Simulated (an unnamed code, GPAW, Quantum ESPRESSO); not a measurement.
**Cs2MgHgF6 (Mg on 50 % of the Hg sites, one arrangement): spectral function in the small cell's zone**

Wanted: the spectral function A(k,E) of Cs2MgHgF6 (Mg on 50 % of the Hg sites, one arrangement) along the parent's path. Spin–orbit coupling is left out of the bands unless a step names it.

Main program and level: unnamed code, Quantum ESPRESSO 7.5 and GPAW 26.7.0; DFT, PBE, plane-wave PAW, default files, scalar-relativistic, in the first sound run; inputs show where later runs differ.

The structure was built from a prototype and need not be the compound's stable phase.

## (1) Set-up

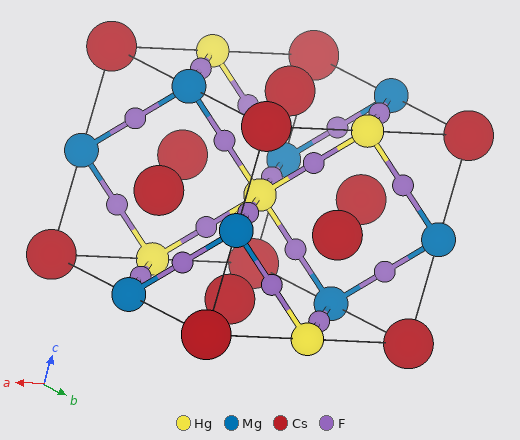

The cell as given, from a free direction (mercury yellow, magnesium blue, caesium red, fluorine purple). Some periodic images of atoms are drawn too.

## (2) Relaxing the atoms

Atoms near a foreign or missing neighbour move off the ideal sites, so they are relaxed first.

Contents of input.yaml:

```yaml
crystal:
  lattice:
    - [4.4111535, -4.4111535, -4.4111535]
    - [-4.4111535, 4.4111535, -4.4111535]
    - [4.4111535, 4.4111535, 4.4111535]
  atoms:
    - { symbol: Hg, position: [0.5, 0.5, 0.5] }
    - { symbol: Mg, position: [0.0, 0.0, 0.5] }
    - { symbol: Mg, position: [0.0, 0.5, 0.0] }
    - { symbol: Hg, position: [0.5, 0.0, 0.0] }
    - { symbol: Cs, position: [0.5, 0.5, 0.0] }
    - { symbol: Cs, position: [0.0, 0.0, 0.0] }
    - { symbol: Cs, position: [0.0, 0.5, 0.5] }
    - { symbol: Cs, position: [0.5, 0.0, 0.5] }
    - { symbol: F, position: [0.75, 0.75, 0.5] }
    - { symbol: F, position: [0.25, 0.25, 0.5] }
    - { symbol: F, position: [0.25, 0.75, 0.0] }
    - { symbol: F, position: [0.75, 0.25, 0.0] }
    - { symbol: F, position: [0.5, 0.25, 0.25] }
    - { symbol: F, position: [0.0, 0.75, 0.25] }
    - { symbol: F, position: [0.0, 0.25, 0.75] }
    - { symbol: F, position: [0.5, 0.75, 0.75] }
    - { symbol: F, position: [0.25, 0.5, 0.25] }
    - { symbol: F, position: [0.75, 0.0, 0.25] }
    - { symbol: F, position: [0.75, 0.5, 0.75] }
    - { symbol: F, position: [0.25, 0.0, 0.75] }
kpoints:
  mp_grid: { grid: [4, 4, 4] }
scf:
  occupations: { method: fermi_dirac, width: 0.02 }
  n_extra_bands: 16
hamiltonian:
  xc: pbe
  pseudopotentials: { kind: paw }
output:
  forces: true
relax:
  f_tol: 0.04
  max_steps: 40
```

Launch:

```bash
dft run input.yaml --threads 4 --pin off --max-ram 14336MiB --backend cpu --events-out ev --progress --plain --runs-dir out
```

Numbers of over 12 decimals in the logs are rounded to 6 here.

What it wrote:

```text
scf.n_extra_bands = 16 over 90 filled bands (N_el = 180.0): the run solves 106 bands
Engine: dft, aarch64-unknown-linux-gnu
Pseudopotentials: kind: paw
Pseudopotential: Hg, paw, valence charge 20, recommended cutoff 420 eV (normal), Hg.paw
Pseudopotential: Mg, paw, valence charge 10, recommended cutoff 420 eV (normal), Mg.paw
Pseudopotential: Cs, paw, valence charge 9, recommended cutoff 420 eV (normal), Cs.paw
Pseudopotential: F, paw, valence charge 7, recommended cutoff 420 eV (normal), F.paw
Functional definition: PBE
  parameter kappa = 0.804
  parameter beta = 0.066725
  exchange = pbe_x(kappa = kappa, mu = beta*pi^2/3)
  correlation = pbe_c(beta = beta)
Crystal: 20 atoms, lattice volume = 343.334 Å³
Basis set: ecut = 420 eV, 6699 PW (Γ), exchange–correlation on 108×108×108 points (8 copies of the dense FFT grid, shifted against one another)
Bands: 106, of which v1, the nominal top of the filled ones, is band 90 counted from 1 (89 counted from 0)
Symmetry: 32 space group operations
Space group: P4/mmm (ITA 123), of the structure as read, at distance tolerance 7.0e-5 Å
k-points: 13 of 64
Non-local potential: Hg, projectors of the file, l = 0: 3, l = 1: 2, l = 2: 2, l = 3: 1
Non-local potential: Mg, projectors of the file, l = 0: 3, l = 1: 2, l = 2: 1
Non-local potential: Cs, projectors of the file, l = 0: 3, l = 1: 2, l = 2: 2, l = 3: 2
Non-local potential: F, projectors of the file, l = 0: 2, l = 1: 2, l = 2: 1
PAW form: soft (Blöchl's): semilocal exchange-correlation on the pseudo side does not see the compensation charge
PAW one-centre angular grid: Hg, 590 points (default); XC on 64 Gauss nodes
PAW one-centre angular grid: Mg, 110 points (default); XC on 64 Gauss nodes
PAW one-centre angular grid: Cs, 194 points (default); XC on 64 Gauss nodes
PAW one-centre angular grid: F, 110 points (default); XC on 64 Gauss nodes
Initial density: superposition of atomic densities (neutral atoms: chi_scale 0, normalization atom), corrected by the library's trained network
Initial wavefunctions: pseudopotential atomic-orbital guess
Functional: x = pbe(κ = 0.804, μ = 0.219515), c = pbe(β = 0.066725)
SCF iter   1: F=—  HF=-63874.579955 eV  |F-HF|=—  |Δ(HF+E_count)|=         —  Δρ=1.34e-3  dr2=7.68e-3  ethr=1.77e-3  ⟨swp⟩=6.2  Hψ=5180  notcnv=0  defer=26
preconditioner: auto → Resta (q_TF=auto, 2.450 Å⁻¹)  ε∞=3.7  [insulator: Δε(μ)=2.288 eV  Ē_g=14.717 eV  σ=0.020 eV  W_gap=1.00  n_scr=78 (ndim 8)  ℏωp=24.4 eV  f_vac=0.030  D(μ)=0.00/eV (n_scr^D=0)  ε∞_Penn≈3.7]
SCF iter   2: F=—  HF=-63874.580859 eV  |F-HF|=—  |Δ(HF+E_count)|=   9.03e-4  Δρ=6.43e-4  dr2=1.57e-3  ethr=4.27e-6  ⟨swp⟩=2.9  Hψ=2721  notcnv=0  defer=126
SCF iter   3: F=—  HF=-63874.581029 eV  |F-HF|=—  |Δ(HF+E_count)|=   1.71e-4  Δρ=3.16e-4  dr2=4.04e-4  ethr=8.71e-7  ⟨swp⟩=2.0  Hψ=2082  notcnv=0  defer=126
SCF iter   4: F=—  HF=-63874.581006 eV  |F-HF|=—  |Δ(HF+E_count)|=   2.29e-5  Δρ=9.99e-5  dr2=6.34e-5  ethr=2.25e-7  ⟨swp⟩=2.1  Hψ=2049  notcnv=0  defer=126
iter 5 did not close the SCF: its close was put off for the readings that it lacked (scf_convergence_deferred on its scf_iter line)
SCF iter   5: F=-63874.580998 eV  HF=-63874.580998 eV  |F-HF|=4.28e-7  |Δ(HF+E_count)|=   8.58e-6  Δρ=4.33e-5  dr2=5.82e-6  ethr=3.52e-8  ⟨swp⟩=2.1  Hψ=1993  notcnv=0  defer=126
SCF iter   6: F=-63874.580998 eV  HF=-63874.580999 eV  |F-HF|=1.39e-6  |Δ(HF+E_count)|=   1.55e-6  Δρ=2.97e-5  dr2=1.94e-6  ethr=3.23e-9  ⟨swp⟩=2.2  Hψ=4123  notcnv=0
SCF 1 converged in 6 iterations: F = -63874.580998 eV  dr2 = 1.94e-6
  greatest PAW one-centre occupation: 1.000 electrons in one spin orbital (limit 2), on the Hg atom at site 3 (counted from 0), in its partial waves of l = 1
relax step   1: F+E_penalty+E_count = -63874.58099788 eV  Δ(F+E_penalty+E_count) = +0.000e0 eV  max|allowed force component| = 2.118e0 eV/Å  Δτ_max = 0.0000 Å  (6 SCF iters, dr2 threshold 4.00e-5 eV, accepted)
Initial density: handed on by an earlier stage of this run
Initial wavefunctions: those handed on with the density
iter 1 solved again at ethr=1.60e-4 eV; its pass at ethr=3.10e-3 eV (dr2=2.87e-1 eV) is discarded
SCF iter   1: F=—  HF=-63875.977452 eV  |F-HF|=—  |Δ(HF+E_count)|=         —  Δρ=1.70e-2  dr2=2.90e-1  ethr=1.60e-4  ⟨swp⟩=1.3  Hψ=5333  notcnv=0  defer=92
preconditioner: auto → Resta (q_TF=auto, 2.450 Å⁻¹)  ε∞=3.8  [insulator: Δε(μ)=2.194 eV  Ē_g=14.680 eV  σ=0.020 eV  W_gap=1.00  n_scr=78 (ndim 8)  ℏωp=24.4 eV  f_vac=0.031  D(μ)=0.00/eV (n_scr^D=0)  ε∞_Penn≈3.8]
SCF iter   2: F=—  HF=-63875.927782 eV  |F-HF|=—  |Δ(HF+E_count)|=   4.97e-2  Δρ=8.62e-3  dr2=5.88e-2  ethr=1.60e-4  ⟨swp⟩=2.2  Hψ=1975  notcnv=0  defer=92
SCF iter   3: F=—  HF=-63875.921678 eV  |F-HF|=—  |Δ(HF+E_count)|=   6.10e-3  Δρ=2.94e-3  dr2=1.51e-2  ethr=3.26e-5  ⟨swp⟩=2.0  Hψ=2491  notcnv=0  defer=126
SCF iter   4: F=—  HF=-63875.918492 eV  |F-HF|=—  |Δ(HF+E_count)|=   3.19e-3  Δρ=6.33e-4  dr2=6.53e-4  ethr=8.40e-6  ⟨swp⟩=2.0  Hψ=2358  notcnv=0  defer=128
SCF iter   5: F=—  HF=-63875.918419 eV  |F-HF|=—  |Δ(HF+E_count)|=   7.32e-5  Δρ=2.72e-4  dr2=2.25e-4  ethr=3.63e-7  ⟨swp⟩=2.0  Hψ=2263  notcnv=0  defer=130
SCF iter   6: F=-63875.918364 eV  HF=-63875.918368 eV  |F-HF|=4.25e-6  |Δ(HF+E_count)|=   5.08e-5  Δρ=7.29e-5  dr2=1.72e-5  ethr=5.56e-8  ⟨swp⟩=2.7  Hψ=4829  notcnv=0
SCF 2 converged in 6 iterations: F = -63875.918364 eV  dr2 = 1.72e-5
relax step   2: F+E_penalty+E_count = -63875.91836353 eV  Δ(F+E_penalty+E_count) = -1.337e0 eV  max|allowed force component| = 6.753e-1 eV/Å  Δτ_max = 0.1214 Å  (6 SCF iters, dr2 threshold 1.00e-4 eV, accepted)
SCF iter   1: F=—  HF=-63876.090440 eV  |F-HF|=—  |Δ(HF+E_count)|=         —  Δρ=7.71e-3  dr2=5.49e-2  ethr=3.30e-4  ⟨swp⟩=5.2  Hψ=3295  notcnv=0  defer=115
preconditioner: auto → Resta (q_TF=auto, 2.450 Å⁻¹)  ε∞=3.8  [insulator: Δε(μ)=2.209 eV  Ē_g=14.662 eV  σ=0.020 eV  W_gap=1.00  n_scr=78 (ndim 8)  ℏωp=24.4 eV  f_vac=0.032  D(μ)=0.00/eV (n_scr^D=0)  ε∞_Penn≈3.8]
SCF iter   2: F=—  HF=-63876.081499 eV  |F-HF|=—  |Δ(HF+E_count)|=   8.94e-3  Δρ=4.01e-3  dr2=1.19e-2  ethr=3.05e-5  ⟨swp⟩=2.0  Hψ=2080  notcnv=0  defer=116
SCF iter   3: F=—  HF=-63876.080168 eV  |F-HF|=—  |Δ(HF+E_count)|=   1.33e-3  Δρ=1.39e-3  dr2=3.84e-3  ethr=6.60e-6  ⟨swp⟩=2.0  Hψ=2309  notcnv=0  defer=116
SCF iter   4: F=—  HF=-63876.079335 eV  |F-HF|=—  |Δ(HF+E_count)|=   8.33e-4  Δρ=2.61e-4  dr2=1.32e-4  ethr=2.13e-6  ⟨swp⟩=2.0  Hψ=2276  notcnv=0  defer=116
SCF iter   5: F=—  HF=-63876.079315 eV  |F-HF|=—  |Δ(HF+E_count)|=   2.00e-5  Δρ=9.87e-5  dr2=2.86e-5  ethr=7.32e-8  ⟨swp⟩=2.0  Hψ=2127  notcnv=0  defer=116
SCF iter   6: F=-63876.079308 eV  HF=-63876.079309 eV  |F-HF|=1.84e-6  |Δ(HF+E_count)|=   5.67e-6  Δρ=3.68e-5  dr2=3.84e-6  ethr=1.58e-8  ⟨swp⟩=4.0  Hψ=4635  notcnv=0
SCF 3 converged in 6 iterations: F = -63876.079308 eV  dr2 = 3.84e-6
relax step   3: F+E_penalty+E_count = -63876.07930759 eV  Δ(F+E_penalty+E_count) = -1.609e-1 eV  max|allowed force component| = 5.640e-2 eV/Å  Δτ_max = 0.0549 Å  (6 SCF iters, dr2 threshold 2.85e-5 eV, accepted)
SCF iter   1: F=—  HF=-63876.080854 eV  |F-HF|=—  |Δ(HF+E_count)|=         —  Δρ=6.75e-4  dr2=4.30e-4  ethr=2.35e-6  ⟨swp⟩=3.5  Hψ=2987  notcnv=0  defer=116
preconditioner: auto → Resta (q_TF=auto, 2.450 Å⁻¹)  ε∞=3.8  [insulator: Δε(μ)=2.242 eV  Ē_g=14.661 eV  σ=0.020 eV  W_gap=1.00  n_scr=78 (ndim 8)  ℏωp=24.4 eV  f_vac=0.032  D(μ)=0.00/eV (n_scr^D=0)  ε∞_Penn≈3.8]
SCF iter   2: F=—  HF=-63876.080771 eV  |F-HF|=—  |Δ(HF+E_count)|=   8.29e-5  Δρ=3.49e-4  dr2=9.25e-5  ethr=2.39e-7  ⟨swp⟩=2.1  Hψ=1776  notcnv=0  defer=116
SCF iter   3: F=—  HF=-63876.080421 eV  |F-HF|=—  |Δ(HF+E_count)|=   3.50e-4  Δρ=1.23e-4  dr2=2.99e-5  ethr=5.14e-8  ⟨swp⟩=2.0  Hψ=2218  notcnv=0  defer=116
SCF iter   4: F=—  HF=-63876.080414 eV  |F-HF|=—  |Δ(HF+E_count)|=   6.36e-6  Δρ=2.32e-5  dr2=1.33e-6  ethr=1.66e-8  ⟨swp⟩=2.0  Hψ=2217  notcnv=0  defer=116
SCF iter   5: F=—  HF=-63876.080414 eV  |F-HF|=—  |Δ(HF+E_count)|=   1.88e-7  Δρ=9.77e-6  dr2=2.62e-7  ethr=7.37e-10  ⟨swp⟩=2.0  Hψ=2222  notcnv=0  defer=116
SCF iter   6: F=-63876.080414 eV  HF=-63876.080414 eV  |F-HF|=2.09e-8  |Δ(HF+E_count)|=   4.50e-8  Δρ=3.91e-6  dr2=3.90e-8  ethr=5.56e-11  ⟨swp⟩=4.0  Hψ=4688  notcnv=0
SCF 4 converged in 6 iterations: F = -63876.080414 eV  dr2 = 3.90e-8
relax step   4: F+E_penalty+E_count = -63876.08041396 eV  Δ(F+E_penalty+E_count) = -1.106e-3 eV  max|allowed force component| = 1.104e-3 eV/Å  Δτ_max = 0.0048 Å  (6 SCF iters, accepted)
SCF converged after 6 iterations
Free energy (F): -63876.080414 eV
Harris-Foulkes:  -63876.080414 eV  (|F-HF|=2.09e-8)
Internal energy: -63876.080414 eV  (E = F + TS)
E sigma→0 (E₀):  -63876.080414 eV
Fermi energy:    5.711511 eV
--- Per-component energies (eV) ---
  E_band       = -2064.158588
  E_kinetic    = 4412.155518
  E_local      = -18695.354566  (includes V_loc(G=0)·N_el)
  E_nonlocal   = 1345.937493
  E_hartree    = 7511.613308
  E_xc         = -2158.188820
  E_vxc        = -2338.184888  (∫ρ·V_xc dr)
  E_paw        = -43147.347357  (= ΣΔE_a)
  E_vpaw       = -1811.962794  (= ΣTr[D̂ρ^β])
  E_aug_tail   = 0.026466  (compensation charges beyond the density's cutoff)
  E_ewald      = -13144.922456
  E_smearing   = -0.000000  (= −TS)
  E_closure    = -0.000000  (closes the sum)
  Σ components = -63876.080414   (vs F -63876.080414, Δ=0.00e0)
--- Forces (eV/Å), atoms counted from 1 ---
  atom   1  Hg     0.00000000     0.00000000     0.00000000
  atom   2  Mg     0.00000000    -0.00000000     0.00000000
  atom   3  Mg     0.00000000    -0.00000000    -0.00000000
  atom   4  Hg     0.00000000     0.00000000     0.00000000
  atom   5  Cs     0.00000000    -0.00000000     0.00000000
  atom   6  Cs     0.00000000    -0.00000000     0.00000000
  atom   7  Cs    -0.00000000    -0.00000000     0.00000000
  atom   8  Cs     0.00000000     0.00000000     0.00000000
  atom   9  F      0.00000000    -0.00000000    -0.00110397
  atom  10  F      0.00000000    -0.00000000     0.00110397
  atom  11  F     -0.00000000     0.00000000     0.00110397
  atom  12  F      0.00000000     0.00000000    -0.00110397
  atom  13  F      0.00000000     0.00000000    -0.00000000
  atom  14  F      0.00000000     0.00000000    -0.00000000
  atom  15  F      0.00000000     0.00000000    -0.00000000
  atom  16  F      0.00000000     0.00000000    -0.00000000
  atom  17  F     -0.00110397    -0.00000000    -0.00000000
  atom  18  F      0.00110397     0.00000000    -0.00000000
  atom  19  F      0.00110397    -0.00000000     0.00000000
  atom  20  F     -0.00110397    -0.00000000     0.00000000
  max |Σ_I F_I| component: 6.51e-19 eV/Å
--- Relaxed structure (4 steps of the walk, 4 accepted, 0 SCFs on fresh bases) ---
  F+E_penalty+E_count = -63876.08041396 eV   max|allowed force component| = 1.104e-3 eV/Å
  atoms:
    - { symbol: Hg, position: [0.5, 0.5, 0.5] }
    - { symbol: Mg, position: [0.0, 0.0, 0.5] }
    - { symbol: Mg, position: [0.0, 0.5, 0.0] }
    - { symbol: Hg, position: [0.5, 0.0, 0.0] }
    - { symbol: Cs, position: [0.5, 0.5, 1.7205058058846777e-19] }
    - { symbol: Cs, position: [3.4410116117693606e-19, 1.7205058058846856e-19, 1.7205058058846748e-19] }
    - { symbol: Cs, position: [3.4410116117693664e-19, 0.5, 0.5] }
    - { symbol: Cs, position: [0.5, 1.720505805884681e-19, 0.5] }
    - { symbol: F, position: [0.770525, 0.770525, 0.5] }
    - { symbol: F, position: [0.229475, 0.229475, 0.5] }
    - { symbol: F, position: [0.229475, 0.729475, 0.0] }
    - { symbol: F, position: [0.770525, 0.270525, 0.0] }
    - { symbol: F, position: [0.5, 0.250000, 0.25] }
    - { symbol: F, position: [0.0, 0.75, 0.25] }
    - { symbol: F, position: [0.0, 0.25, 0.75] }
    - { symbol: F, position: [0.5, 0.75, 0.75] }
    - { symbol: F, position: [0.229475, 0.5, 0.229475] }
    - { symbol: F, position: [0.770525, 0.0, 0.270525] }
    - { symbol: F, position: [0.770525, 0.5, 0.770525] }
    - { symbol: F, position: [0.229475, 0.0, 0.729475] }
```

Wall time 31 s (4 threads of Arm Neoverse V1, shared host); peak memory 1.3 GiB; 1.9 min of CPU time.

Relaxation path:

```
step  energy less that of the first step (eV)  largest force component (eV/Å)
   1                                   0.0000                          2.1175
   2                                  -1.3374                          0.6753
   3                                  -1.4983                          0.0564
   4                                  -1.4994                          0.0011
```

Forces are held to the 32 operations that the run works with; a distortion that breaks them can't arise in this run.

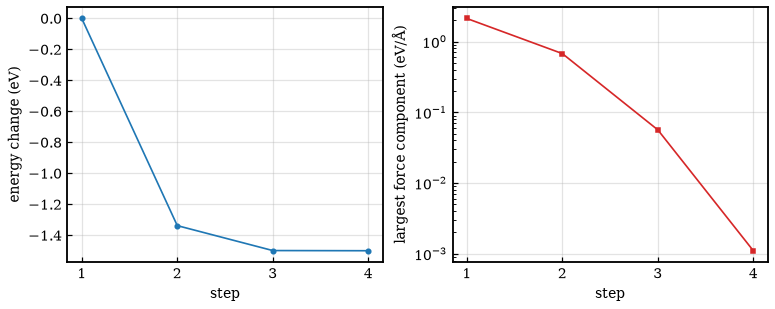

Energy and largest force along the relaxation.

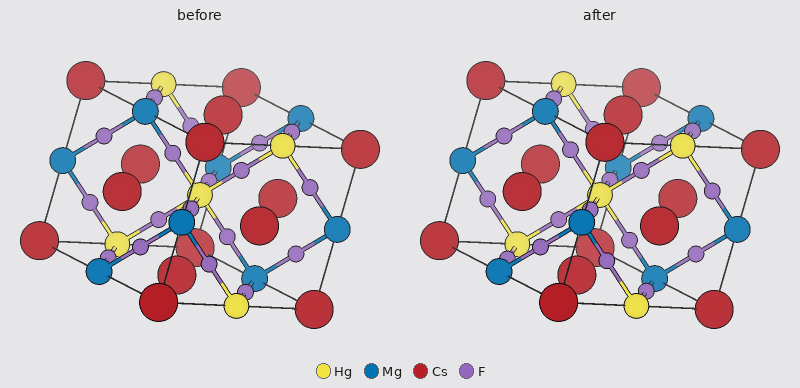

The structure before and after the relaxation, drawn at the same scale.

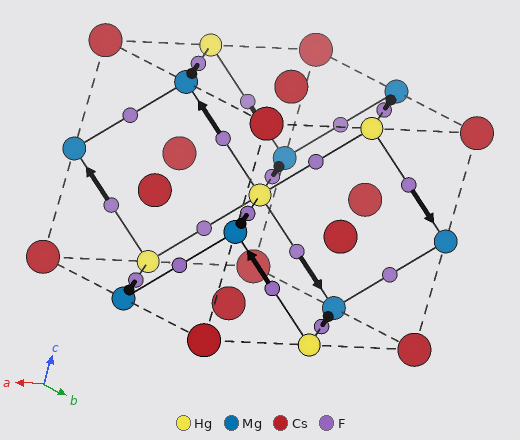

Displacements in the relaxation, exaggerated; the longest in the cell stands for 0.18 Å. Some periodic images of atoms are drawn too.

The atoms that moved most (Å):

```
atom      dx     dy      dz  length
 F12   0.000  0.000  -0.181   0.181
 F18   0.181  0.000   0.000   0.181
 F20  -0.181  0.000   0.000   0.181
 F11   0.000  0.000   0.181   0.181
 F17  -0.181  0.000   0.000   0.181
 F19   0.181  0.000   0.000   0.181
  F9   0.000  0.000  -0.181   0.181
 F10   0.000  0.000   0.181   0.181
```

Final coordinates:

```cif
data_structure
_symmetry_space_group_name_H-M 'P 1'
_symmetry_Int_Tables_number 1
_cell_length_a 7.6403
_cell_length_b 7.6403
_cell_length_c 7.6403
_cell_angle_alpha 109.471
_cell_angle_beta 109.471
_cell_angle_gamma 109.471
_cell_volume 343.33
loop_
_atom_site_label
_atom_site_type_symbol
_atom_site_fract_x
_atom_site_fract_y
_atom_site_fract_z
_atom_site_occupancy
Hg1 Hg 0.50000 0.50000 0.50000 1
Mg2 Mg 0.00000 0.00000 0.50000 1
Mg3 Mg 0.00000 0.50000 0.00000 1
Hg4 Hg 0.50000 0.00000 0.00000 1
Cs5 Cs 0.50000 0.50000 0.00000 1
Cs6 Cs 0.00000 0.00000 0.00000 1
Cs7 Cs 0.00000 0.50000 0.50000 1
Cs8 Cs 0.50000 0.00000 0.50000 1
F9 F 0.77052 0.77052 0.50000 1
F10 F 0.22948 0.22948 0.50000 1
F11 F 0.22948 0.72948 0.00000 1
F12 F 0.77052 0.27052 0.00000 1
F13 F 0.50000 0.25000 0.25000 1
F14 F 0.00000 0.75000 0.25000 1
F15 F 0.00000 0.25000 0.75000 1
F16 F 0.50000 0.75000 0.75000 1
F17 F 0.22948 0.50000 0.22948 1
F18 F 0.77052 0.00000 0.27052 1
F19 F 0.77052 0.50000 0.77052 1
F20 F 0.22948 0.00000 0.72948 1
```

Numbers from this step:

```yaml
free_energy: -63876.0804 eV
fermi_energy: 5.712 eV
gap_by_band_count: 2.246 eV
symmetry_operations: 32
```

The relaxation ends 75 meV an atom lower, with a largest force component of 0.0011 eV/Å.

[end of part 1 of 8]

[Logs are printed without paths, hosts, clocks, repeated set-up lines and the standing remarks that a program may print on its own settings, such as how far it seeks lower states.]

[Hosts, paths, dates, database ids (printed as entryN), source tags and the programs' standing remarks are cut or masked in the printed files.]

[Maps of the electrostatic potential energy from the unnamed code leave out the sawtooth potential of an applied field or a dipole correction, so their vacuum need not be flat; work functions include it.]
